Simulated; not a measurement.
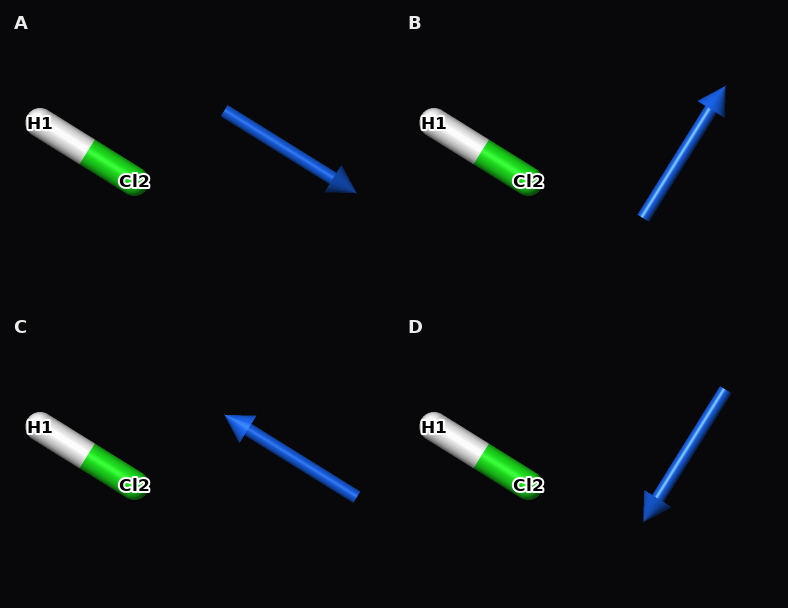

The same molecule four times, each with an arrow. The geometry was computed by an optimisation with PBE0-D4/def2-TZVP. Method: RKS PBE0-D4/def2-TZVP.

Question: Which arrow points along the dipole moment, from the negative to the positive end?

Answer: C. The dipole moment is 1.26 D; it points from the side of Cl2 to the side of H1 (the outermost atoms at the two ends).

Timing: the PBE0-D4/def2-TZVP relaxation behind this (2 atoms in its input) took 0.66 s on 2 threads of Arm Neoverse V2. The host was shared with other jobs. The program was a development build.
